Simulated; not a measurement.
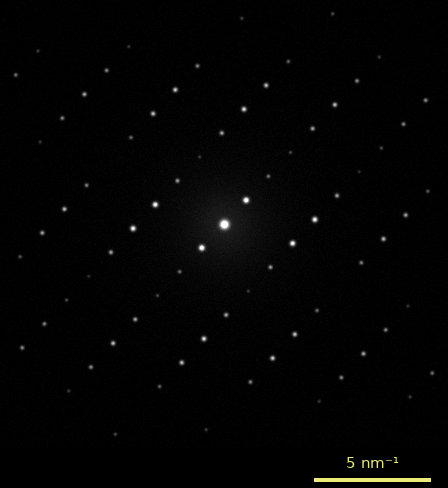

Computed electron diffraction pattern, 120 kV, single scattering only, B = 0.5 Å².

Phase: PaAs₂, space group P-3m1 (No. 164), a = 4.20 Å, c = 7.10 Å (hexagonal axes). Structure: the geometry relaxed at fixed volume with DFT PBEsol, scalar-relativistic, plane waves, PAW; the starting structure was generated, so it need not be a known form of this composition.

Q: Determine the zone axis from the geometry of the pattern.

A: The spots form a rectangular net whose two shortest vectors correspond to d = 7.10 Å and 3.64 Å, 90.0° apart. They index as 0 0 1 and 0 1 0, so the zone axis is ±[100] (or an equivalent direction of <100>).

Q: Which reflections of this zone are missing, and why?

A: Reflections such as 0 2 1, 0 2 -4 are allowed by the space group alone, but for these atoms absent or too weak to see.

Q: List the strongest reflections.

A: Strongest reflections with d > 1.11 Å, one of each family (|F|² from tabulated Gaussian fits of the electron scattering factors, times a small damping for the curvature of the Ewald sphere):

```tsv
hkl	d (Å)	I (strongest = 100)
0 0 1	7.099	100
0 1 1	3.240	66
0 1 2	2.542	62
0 1 -3	1.984	36
0 2 -2	1.620	25
0 2 -1	1.763	22
```

Run time: the PBEsol fixed-volume relaxation behind this (3 atoms in its input) took 28 s on 4 threads (processor not recorded). The program was a development build.
